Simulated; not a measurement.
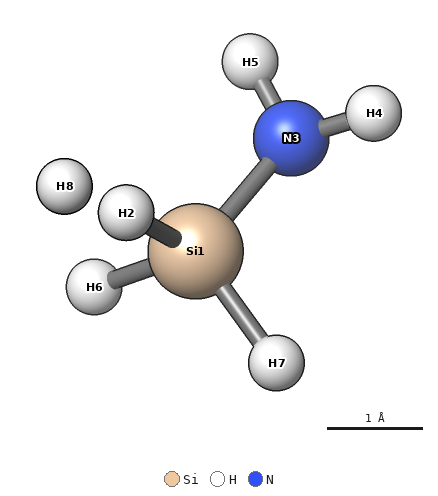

Figure 1. The starting structure (ball-and-stick view, seen at a tilt; atoms are numbered from 1 in the order of the input). Bond lengths as drawn: H–N 1.01 Å, H–Si 1.49 to 1.57 Å and N–Si 1.73 Å.

Molecular dynamics, with input and output: SiNH₆ (part 1 of 5)

The run: molecular dynamics of SiNH₆, multiplicity 2. Method and program: UKS PBE0-D4/6-31G*.

It belongs to a series of runs on one base structure; here: dynamics from the highest image of the converged band. Figures and captions count atoms from 1; the log counts them from 0 in places.

## The input
```yaml
crystal:
  periodic: [false, false, false]
  atoms:
    - { symbol: Si, position_ang: [0.072819, 0.000338, -0.022805] }
    - { symbol: H, position_ang: [0.041802, -0.00025, 1.544392] }
    - { symbol: "N", position_ang: [1.624645, 0.000355, -0.786825] }
    - { symbol: H, position_ang: [2.198005, -0.831172, -0.730892] }
    - { symbol: H, position_ang: [2.199571, 0.830643, -0.728656] }
    - { symbol: H, position_ang: [-0.652345, 1.227551, -0.454485] }
    - { symbol: H, position_ang: [-0.652227, -1.226543, -0.455617] }
    - { symbol: H, position_ang: [-0.05937, -0.00092, 2.871286] }
magnetization:
  spin_polarized: true
  initial_magnetization: 1
basis:
  gaussian: { orbitals: "6-31G*" }
hamiltonian:
  xc: pbe0
  dispersion: d4
md:
  timestep: 0.5
  n_steps: 200
  ensemble: nve
  temperature: 100.0
  initial_velocities: maxwell_boltzmann
  seed: 3138
```

Run on 1 thread of Arm Neoverse V1, 24 GiB of memory available, shared host.

Launch command:
```bash
dft run input.yaml --threads 1 --pin off --max-ram 2048MiB --backend cpu --events-out ev --progress --plain --runs-dir out
```

## Output
```
Engine: dft, aarch64-unknown-linux-gnu
Functional definition: PBE0
  parameter a = 0.25
  parameter kappa = 0.804
  parameter beta = 0.06672455060314922
  exchange = (1 - a)*pbe_x(kappa = kappa, mu = beta*pi^2/3) + a*exact_x
  correlation = pbe_c(beta = beta)
538 factors; integrals over basis functions are off by at most 6.9e-4 eV
mean field evaluation 1: about -9452.5401 eV, gradient 3.4e1 eV
mean field evaluation 2: about -9443.0179 eV, gradient 5.3e1 eV
mean field evaluation 4: about -9457.0362 eV, gradient 6.9e-1 eV
mean field evaluation 8: about -9457.0549 eV, gradient 2.5e-2 eV
mean field evaluation 16: about -9457.0549 eV, gradient 2.2e-5 eV
mean field -9457.05489006 eV, -347.5403569878 hartree, gradient 2.2e-5 eV, S^2 0.755154; 0 other end points of the search recorded, 0 dependent functions left out
the calculation of the forces begins
reference -9457.05491528 eV, -347.5403579143 hartree; 14, 13 occupied and 32, 33 virtual orbitals, 538 factors
md step     0: t =     0.00 fs  T =   100.0 K  F+E_penalty+E_count = -9457.14107241 eV  E_kin = 0.077556 eV  conserved = -9457.06351641 eV  (26 SCF iters)
these checks for a lower state are left out or cut short: starts, cluster_reference, orbital_swaps, neighbouring_geometries, increment
538 factors; integrals over basis functions are off by at most 6.9e-4 eV
mean field -9457.05399769 eV, -347.5403241937 hartree, gradient 1.7e-5 eV, S^2 0.755154; 0 other end points of the search recorded, 0 dependent functions left out
the calculation of the forces begins
reference -9457.05402290 eV, -347.5403251202 hartree; 14, 13 occupied and 32, 33 virtual orbitals, 538 factors
md step     1: t =     0.50 fs  T =    98.9 K  F+E_penalty+E_count = -9457.14018918 eV  E_kin = 0.076682 eV  conserved = -9457.06350714 eV  (23 SCF iters)
[... from here on the SCF iterations and repeated set-up lines of each step are left out, up to the last step ...]
md step     2: t =     1.00 fs  T =    95.7 K  F+E_penalty+E_count = -9457.13770400 eV  E_kin = 0.074223 eV  conserved = -9457.06348089 eV  (24 SCF iters)
md step     3: t =     1.50 fs  T =    91.0 K  F+E_penalty+E_count = -9457.13402854 eV  E_kin = 0.070583 eV  conserved = -9457.06344528 eV  (24 SCF iters)
md step     4: t =     2.00 fs  T =    85.5 K  F+E_penalty+E_count = -9457.12972162 eV  E_kin = 0.066311 eV  conserved = -9457.06341030 eV  (24 SCF iters)
md step     5: t =     2.50 fs  T =    79.9 K  F+E_penalty+E_count = -9457.12533499 eV  E_kin = 0.061951 eV  conserved = -9457.06338421 eV  (23 SCF iters)
md step     6: t =     3.00 fs  T =    74.7 K  F+E_penalty+E_count = -9457.12128458 eV  E_kin = 0.057914 eV  conserved = -9457.06337068 eV  (23 SCF iters)
md step     7: t =     3.50 fs  T =    70.2 K  F+E_penalty+E_count = -9457.11779234 eV  E_kin = 0.054424 eV  conserved = -9457.06336841 eV  (24 SCF iters)
md step     8: t =     4.00 fs  T =    66.4 K  F+E_penalty+E_count = -9457.11490670 eV  E_kin = 0.051534 eV  conserved = -9457.06337241 eV  (23 SCF iters)
md step     9: t =     4.50 fs  T =    63.4 K  F+E_penalty+E_count = -9457.11257496 eV  E_kin = 0.049197 eV  conserved = -9457.06337774 eV  (24 SCF iters)
md step    10: t =     5.00 fs  T =    61.0 K  F+E_penalty+E_count = -9457.11071987 eV  E_kin = 0.047338 eV  conserved = -9457.06338152 eV  (24 SCF iters)
md step    11: t =     5.50 fs  T =    59.2 K  F+E_penalty+E_count = -9457.10928534 eV  E_kin = 0.045902 eV  conserved = -9457.06338363 eV  (24 SCF iters)
md step    12: t =     6.00 fs  T =    57.8 K  F+E_penalty+E_count = -9457.10823920 eV  E_kin = 0.044853 eV  conserved = -9457.06338586 eV  (23 SCF iters)
md step    13: t =     6.50 fs  T =    56.9 K  F+E_penalty+E_count = -9457.10754477 eV  E_kin = 0.044154 eV  conserved = -9457.06339063 eV  (24 SCF iters)
md step    14: t =     7.00 fs  T =    56.4 K  F+E_penalty+E_count = -9457.10712469 eV  E_kin = 0.043726 eV  conserved = -9457.06339909 eV  (24 SCF iters)
md step    15: t =     7.50 fs  T =    56.0 K  F+E_penalty+E_count = -9457.10684248 eV  E_kin = 0.043432 eV  conserved = -9457.06341043 eV  (23 SCF iters)
md step    16: t =     8.00 fs  T =    55.6 K  F+E_penalty+E_count = -9457.10651578 eV  E_kin = 0.043094 eV  conserved = -9457.06342177 eV  (23 SCF iters)
md step    17: t =     8.50 fs  T =    54.8 K  F+E_penalty+E_count = -9457.10596250 eV  E_kin = 0.042533 eV  conserved = -9457.06342900 eV  (25 SCF iters)
md step    18: t =     9.00 fs  T =    53.7 K  F+E_penalty+E_count = -9457.10506549 eV  E_kin = 0.041637 eV  conserved = -9457.06342849 eV  (24 SCF iters)
md step    19: t =     9.50 fs  T =    52.1 K  F+E_penalty+E_count = -9457.10383016 eV  E_kin = 0.040411 eV  conserved = -9457.06341907 eV  (24 SCF iters)
md step    20: t =    10.00 fs  T =    50.3 K  F+E_penalty+E_count = -9457.10240461 eV  E_kin = 0.039002 eV  conserved = -9457.06340239 eV  (25 SCF iters)
md step    21: t =    10.50 fs  T =    48.6 K  F+E_penalty+E_count = -9457.10104697 eV  E_kin = 0.037663 eV  conserved = -9457.06338418 eV  (27 SCF iters)
md step    22: t =    11.00 fs  T =    47.3 K  F+E_penalty+E_count = -9457.10003880 eV  E_kin = 0.036667 eV  conserved = -9457.06337132 eV  (24 SCF iters)
md step    23: t =    11.50 fs  T =    46.7 K  F+E_penalty+E_count = -9457.09957902 eV  E_kin = 0.036210 eV  conserved = -9457.06336901 eV  (25 SCF iters)
md step    24: t =    12.00 fs  T =    46.8 K  F+E_penalty+E_count = -9457.09970346 eV  E_kin = 0.036325 eV  conserved = -9457.06337803 eV  (24 SCF iters)
md step    25: t =    12.50 fs  T =    47.5 K  F+E_penalty+E_count = -9457.10027075 eV  E_kin = 0.036876 eV  conserved = -9457.06339489 eV  (23 SCF iters)
md step    26: t =    13.00 fs  T =    48.5 K  F+E_penalty+E_count = -9457.10102074 eV  E_kin = 0.037608 eV  conserved = -9457.06341243 eV  (24 SCF iters)
md step    27: t =    13.50 fs  T =    49.3 K  F+E_penalty+E_count = -9457.10168248 eV  E_kin = 0.038259 eV  conserved = -9457.06342375 eV  (25 SCF iters)
md step    28: t =    14.00 fs  T =    49.8 K  F+E_penalty+E_count = -9457.10208141 eV  E_kin = 0.038657 eV  conserved = -9457.06342478 eV  (25 SCF iters)
md step    29: t =    14.50 fs  T =    50.0 K  F+E_penalty+E_count = -9457.10220330 eV  E_kin = 0.038788 eV  conserved = -9457.06341551 eV  (24 SCF iters)
md step    30: t =    15.00 fs  T =    50.0 K  F+E_penalty+E_count = -9457.10219503 eV  E_kin = 0.038796 eV  conserved = -9457.06339948 eV  (24 SCF iters)
md step    31: t =    15.50 fs  T =    50.2 K  F+E_penalty+E_count = -9457.10230948 eV  E_kin = 0.038927 eV  conserved = -9457.06338212 eV  (24 SCF iters)
md step    32: t =    16.00 fs  T =    50.9 K  F+E_penalty+E_count = -9457.10282067 eV  E_kin = 0.039452 eV  conserved = -9457.06336871 eV  (23 SCF iters)
md step    33: t =    16.50 fs  T =    52.3 K  F+E_penalty+E_count = -9457.10394053 eV  E_kin = 0.040578 eV  conserved = -9457.06336277 eV  (24 SCF iters)
md step    34: t =    17.00 fs  T =    54.7 K  F+E_penalty+E_count = -9457.10576350 eV  E_kin = 0.042398 eV  conserved = -9457.06336518 eV  (23 SCF iters)
md step    35: t =    17.50 fs  T =    57.9 K  F+E_penalty+E_count = -9457.10825213 eV  E_kin = 0.044878 eV  conserved = -9457.06337397 eV  (23 SCF iters)
md step    36: t =    18.00 fs  T =    61.7 K  F+E_penalty+E_count = -9457.11126457 eV  E_kin = 0.047878 eV  conserved = -9457.06338650 eV  (24 SCF iters)
md step    37: t =    18.50 fs  T =    66.0 K  F+E_penalty+E_count = -9457.11460367 eV  E_kin = 0.051205 eV  conserved = -9457.06339915 eV  (24 SCF iters)
md step    38: t =    19.00 fs  T =    70.5 K  F+E_penalty+E_count = -9457.11806942 eV  E_kin = 0.054659 eV  conserved = -9457.06341011 eV  (23 SCF iters)
md step    39: t =    19.50 fs  T =    74.9 K  F+E_penalty+E_count = -9457.12148653 eV  E_kin = 0.058067 eV  conserved = -9457.06341977 eV  (23 SCF iters)
md step    40: t =    20.00 fs  T =    79.0 K  F+E_penalty+E_count = -9457.12469875 eV  E_kin = 0.061269 eV  conserved = -9457.06342999 eV  (23 SCF iters)
md step    41: t =    20.50 fs  T =    82.6 K  F+E_penalty+E_count = -9457.12754084 eV  E_kin = 0.064098 eV  conserved = -9457.06344238 eV  (24 SCF iters)
md step    42: t =    21.00 fs  T =    85.6 K  F+E_penalty+E_count = -9457.12981651 eV  E_kin = 0.066361 eV  conserved = -9457.06345599 eV  (23 SCF iters)
md step    43: t =    21.50 fs  T =    87.5 K  F+E_penalty+E_count = -9457.13131244 eV  E_kin = 0.067845 eV  conserved = -9457.06346711 eV  (24 SCF iters)
md step    44: t =    22.00 fs  T =    88.2 K  F+E_penalty+E_count = -9457.13185652 eV  E_kin = 0.068386 eV  conserved = -9457.06347040 eV  (26 SCF iters)
md step    45: t =    22.50 fs  T =    87.6 K  F+E_penalty+E_count = -9457.13140100 eV  E_kin = 0.067940 eV  conserved = -9457.06346141 eV  (24 SCF iters)
md step    46: t =    23.00 fs  T =    85.9 K  F+E_penalty+E_count = -9457.13009142 eV  E_kin = 0.066652 eV  conserved = -9457.06343898 eV  (23 SCF iters)
md step    47: t =    23.50 fs  T =    83.7 K  F+E_penalty+E_count = -9457.12828376 eV  E_kin = 0.064877 eV  conserved = -9457.06340636 eV  (24 SCF iters)
md step    48: t =    24.00 fs  T =    81.4 K  F+E_penalty+E_count = -9457.12649407 eV  E_kin = 0.063124 eV  conserved = -9457.06337034 eV  (23 SCF iters)
md step    49: t =    24.50 fs  T =    79.9 K  F+E_penalty+E_count = -9457.12529231 eV  E_kin = 0.061953 eV  conserved = -9457.06333920 eV  (25 SCF iters)
md step    50: t =    25.00 fs  T =    79.8 K  F+E_penalty+E_count = -9457.12517250 eV  E_kin = 0.061852 eV  conserved = -9457.06332018 eV  (24 SCF iters)
md step    51: t =    25.50 fs  T =    81.4 K  F+E_penalty+E_count = -9457.12643769 eV  E_kin = 0.063120 eV  conserved = -9457.06331721 eV  (24 SCF iters)
md step    52: t =    26.00 fs  T =    84.8 K  F+E_penalty+E_count = -9457.12913404 eV  E_kin = 0.065803 eV  conserved = -9457.06333092 eV  (24 SCF iters)
md step    53: t =    26.50 fs  T =    89.9 K  F+E_penalty+E_count = -9457.13304764 eV  E_kin = 0.069691 eV  conserved = -9457.06335706 eV  (24 SCF iters)
md step    54: t =    27.00 fs  T =    95.9 K  F+E_penalty+E_count = -9457.13776838 eV  E_kin = 0.074380 eV  conserved = -9457.06338882 eV  (24 SCF iters)
md step    55: t =    27.50 fs  T =   102.4 K  F+E_penalty+E_count = -9457.14279727 eV  E_kin = 0.079379 eV  conserved = -9457.06341861 eV  (25 SCF iters)
md step    56: t =    28.00 fs  T =   108.6 K  F+E_penalty+E_count = -9457.14766500 eV  E_kin = 0.084224 eV  conserved = -9457.06344064 eV  (25 SCF iters)
md step    57: t =    28.50 fs  T =   114.2 K  F+E_penalty+E_count = -9457.15202346 eV  E_kin = 0.088571 eV  conserved = -9457.06345239 eV  (25 SCF iters)
md step    58: t =    29.00 fs  T =   118.9 K  F+E_penalty+E_count = -9457.15568383 eV  E_kin = 0.092229 eV  conserved = -9457.06345525 eV  (24 SCF iters)
md step    59: t =    29.50 fs  T =   122.7 K  F+E_penalty+E_count = -9457.15859631 eV  E_kin = 0.095143 eV  conserved = -9457.06345286 eV  (25 SCF iters)
md step    60: t =    30.00 fs  T =   125.5 K  F+E_penalty+E_count = -9457.16079526 eV  E_kin = 0.097347 eV  conserved = -9457.06344860 eV  (25 SCF iters)
md step    61: t =    30.50 fs  T =   127.5 K  F+E_penalty+E_count = -9457.16234747 eV  E_kin = 0.098904 eV  conserved = -9457.06344369 eV  (24 SCF iters)
md step    62: t =    31.00 fs  T =   128.8 K  F+E_penalty+E_count = -9457.16333336 eV  E_kin = 0.099897 eV  conserved = -9457.06343686 eV  (25 SCF iters)
md step    63: t =    31.50 fs  T =   129.5 K  F+E_penalty+E_count = -9457.16386531 eV  E_kin = 0.100439 eV  conserved = -9457.06342597 eV  (24 SCF iters)
md step    64: t =    32.00 fs  T =   129.9 K  F+E_penalty+E_count = -9457.16411898 eV  E_kin = 0.100709 eV  conserved = -9457.06341027 eV  (23 SCF iters)
md step    65: t =    32.50 fs  T =   130.2 K  F+E_penalty+E_count = -9457.16434376 eV  E_kin = 0.100952 eV  conserved = -9457.06339181 eV  (23 SCF iters)
md step    66: t =    33.00 fs  T =   130.8 K  F+E_penalty+E_count = -9457.16483098 eV  E_kin = 0.101456 eV  conserved = -9457.06337539 eV  (26 SCF iters)
md step    67: t =    33.50 fs  T =   132.1 K  F+E_penalty+E_count = -9457.16584177 eV  E_kin = 0.102476 eV  conserved = -9457.06336594 eV  (23 SCF iters)
md step    68: t =    34.00 fs  T =   134.3 K  F+E_penalty+E_count = -9457.16752407 eV  E_kin = 0.104156 eV  conserved = -9457.06336772 eV  (23 SCF iters)
md step    69: t =    34.50 fs  T =   137.3 K  F+E_penalty+E_count = -9457.16984812 eV  E_kin = 0.106467 eV  conserved = -9457.06338159 eV  (24 SCF iters)
md step    70: t =    35.00 fs  T =   140.8 K  F+E_penalty+E_count = -9457.17259233 eV  E_kin = 0.109188 eV  conserved = -9457.06340476 eV  (23 SCF iters)
md step    71: t =    35.50 fs  T =   144.4 K  F+E_penalty+E_count = -9457.17538865 eV  E_kin = 0.111958 eV  conserved = -9457.06343092 eV  (23 SCF iters)
md step    72: t =    36.00 fs  T =   147.5 K  F+E_penalty+E_count = -9457.17782061 eV  E_kin = 0.114368 eV  conserved = -9457.06345231 eV  (23 SCF iters)
md step    73: t =    36.50 fs  T =   149.7 K  F+E_penalty+E_count = -9457.17954574 eV  E_kin = 0.116084 eV  conserved = -9457.06346219 eV  (23 SCF iters)
md step    74: t =    37.00 fs  T =   150.8 K  F+E_penalty+E_count = -9457.18040317 eV  E_kin = 0.116946 eV  conserved = -9457.06345702 eV  (23 SCF iters)
md step    75: t =    37.50 fs  T =   150.9 K  F+E_penalty+E_count = -9457.18046753 eV  E_kin = 0.117029 eV  conserved = -9457.06343853 eV  (23 SCF iters)
md step    76: t =    38.00 fs  T =   150.4 K  F+E_penalty+E_count = -9457.18002289 eV  E_kin = 0.116609 eV  conserved = -9457.06341349 eV  (23 SCF iters)
md step    77: t =    38.50 fs  T =   149.7 K  F+E_penalty+E_count = -9457.17946038 eV  E_kin = 0.116070 eV  conserved = -9457.06339031 eV  (23 SCF iters)
md step    78: t =    39.00 fs  T =   149.3 K  F+E_penalty+E_count = -9457.17914084 eV  E_kin = 0.115764 eV  conserved = -9457.06337697 eV  (23 SCF iters)
md step    79: t =    39.50 fs  T =   149.4 K  F+E_penalty+E_count = -9457.17927434 eV  E_kin = 0.115898 eV  conserved = -9457.06337674 eV  (23 SCF iters)
md step    80: t =    40.00 fs  T =   150.2 K  F+E_penalty+E_count = -9457.17986934 eV  E_kin = 0.116482 eV  conserved = -9457.06338748 eV  (24 SCF iters)
md step    81: t =    40.50 fs  T =   151.3 K  F+E_penalty+E_count = -9457.18076421 eV  E_kin = 0.117361 eV  conserved = -9457.06340339 eV  (23 SCF iters)
md step    82: t =    41.00 fs  T =   152.5 K  F+E_penalty+E_count = -9457.18171593 eV  E_kin = 0.118298 eV  conserved = -9457.06341817 eV  (23 SCF iters)
md step    83: t =    41.50 fs  T =   153.5 K  F+E_penalty+E_count = -9457.18249761 eV  E_kin = 0.119070 eV  conserved = -9457.06342777 eV  (23 SCF iters)
md step    84: t =    42.00 fs  T =   154.1 K  F+E_penalty+E_count = -9457.18296227 eV  E_kin = 0.119530 eV  conserved = -9457.06343177 eV  (23 SCF iters)
md step    85: t =    42.50 fs  T =   154.2 K  F+E_penalty+E_count = -9457.18305347 eV  E_kin = 0.119622 eV  conserved = -9457.06343166 eV  (23 SCF iters)
md step    86: t =    43.00 fs  T =   153.9 K  F+E_penalty+E_count = -9457.18277643 eV  E_kin = 0.119346 eV  conserved = -9457.06343054 eV  (23 SCF iters)
md step    87: t =    43.50 fs  T =   153.1 K  F+E_penalty+E_count = -9457.18215206 eV  E_kin = 0.118722 eV  conserved = -9457.06343056 eV  (23 SCF iters)
md step    88: t =    44.00 fs  T =   151.8 K  F+E_penalty+E_count = -9457.18118564 eV  E_kin = 0.117754 eV  conserved = -9457.06343146 eV  (23 SCF iters)
md step    89: t =    44.50 fs  T =   150.1 K  F+E_penalty+E_count = -9457.17986962 eV  E_kin = 0.116439 eV  conserved = -9457.06343079 eV  (26 SCF iters)
md step    90: t =    45.00 fs  T =   148.0 K  F+E_penalty+E_count = -9457.17822199 eV  E_kin = 0.114797 eV  conserved = -9457.06342480 eV  (23 SCF iters)
md step    91: t =    45.50 fs  T =   145.6 K  F+E_penalty+E_count = -9457.17634423 eV  E_kin = 0.112934 eV  conserved = -9457.06341041 eV  (24 SCF iters)
md step    92: t =    46.00 fs  T =   143.2 K  F+E_penalty+E_count = -9457.17446858 eV  E_kin = 0.111081 eV  conserved = -9457.06338738 eV  (22 SCF iters)
md step    93: t =    46.50 fs  T =   141.3 K  F+E_penalty+E_count = -9457.17295966 eV  E_kin = 0.109600 eV  conserved = -9457.06335981 eV  (22 SCF iters)
md step    94: t =    47.00 fs  T =   140.4 K  F+E_penalty+E_count = -9457.17224892 eV  E_kin = 0.108913 eV  conserved = -9457.06333583 eV  (22 SCF iters)
md step    95: t =    47.50 fs  T =   141.0 K  F+E_penalty+E_count = -9457.17270829 eV  E_kin = 0.109384 eV  conserved = -9457.06332478 eV  (22 SCF iters)
md step    96: t =    48.00 fs  T =   143.3 K  F+E_penalty+E_count = -9457.17450516 eV  E_kin = 0.111172 eV  conserved = -9457.06333331 eV  (22 SCF iters)
md step    97: t =    48.50 fs  T =   147.2 K  F+E_penalty+E_count = -9457.17750068 eV  E_kin = 0.114139 eV  conserved = -9457.06336183 eV  (22 SCF iters)
md step    98: t =    49.00 fs  T =   151.9 K  F+E_penalty+E_count = -9457.18124719 eV  E_kin = 0.117840 eV  conserved = -9457.06340678 eV  (23 SCF iters)
md step    99: t =    49.50 fs  T =   156.8 K  F+E_penalty+E_count = -9457.18507894 eV  E_kin = 0.121628 eV  conserved = -9457.06345082 eV  (23 SCF iters)
md step   100: t =    50.00 fs  T =   160.9 K  F+E_penalty+E_count = -9457.18830508 eV  E_kin = 0.124820 eV  conserved = -9457.06348544 eV  (23 SCF iters)
md step   101: t =    50.50 fs  T =   163.6 K  F+E_penalty+E_count = -9457.19037748 eV  E_kin = 0.126875 eV  conserved = -9457.06350292 eV  (22 SCF iters)
md step   102: t =    51.00 fs  T =   164.4 K  F+E_penalty+E_count = -9457.19101568 eV  E_kin = 0.127514 eV  conserved = -9457.06350137 eV  (23 SCF iters)
md step   103: t =    51.50 fs  T =   163.4 K  F+E_penalty+E_count = -9457.19023790 eV  E_kin = 0.126754 eV  conserved = -9457.06348439 eV  (22 SCF iters)
md step   104: t =    52.00 fs  T =   161.0 K  F+E_penalty+E_count = -9457.18830613 eV  E_kin = 0.124847 eV  conserved = -9457.06345887 eV  (23 SCF iters)
md step   105: t =    52.50 fs  T =   157.5 K  F+E_penalty+E_count = -9457.18561849 eV  E_kin = 0.122186 eV  conserved = -9457.06343226 eV  (23 SCF iters)
md step   106: t =    53.00 fs  T =   153.7 K  F+E_penalty+E_count = -9457.18259295 eV  E_kin = 0.119183 eV  conserved = -9457.06340998 eV  (23 SCF iters)
md step   107: t =    53.50 fs  T =   149.8 K  F+E_penalty+E_count = -9457.17958150 eV  E_kin = 0.116187 eV  conserved = -9457.06339421 eV  (23 SCF iters)
md step   108: t =    54.00 fs  T =   146.3 K  F+E_penalty+E_count = -9457.17683597 eV  E_kin = 0.113452 eV  conserved = -9457.06338392 eV  (23 SCF iters)
md step   109: t =    54.50 fs  T =   143.3 K  F+E_penalty+E_count = -9457.17452419 eV  E_kin = 0.111148 eV  conserved = -9457.06337602 eV  (22 SCF iters)
md step   110: t =    55.00 fs  T =   141.1 K  F+E_penalty+E_count = -9457.17277461 eV  E_kin = 0.109406 eV  conserved = -9457.06336816 eV  (23 SCF iters)
md step   111: t =    55.50 fs  T =   139.7 K  F+E_penalty+E_count = -9457.17171194 eV  E_kin = 0.108352 eV  conserved = -9457.06336032 eV  (22 SCF iters)
```

Timing: the PBE0-D4/6-31G* dynamics run behind this (8 atoms in its input) took 6.5 min of wall time on one thread of Arm Neoverse V1. The machine was shared with other jobs. The program was a development build.
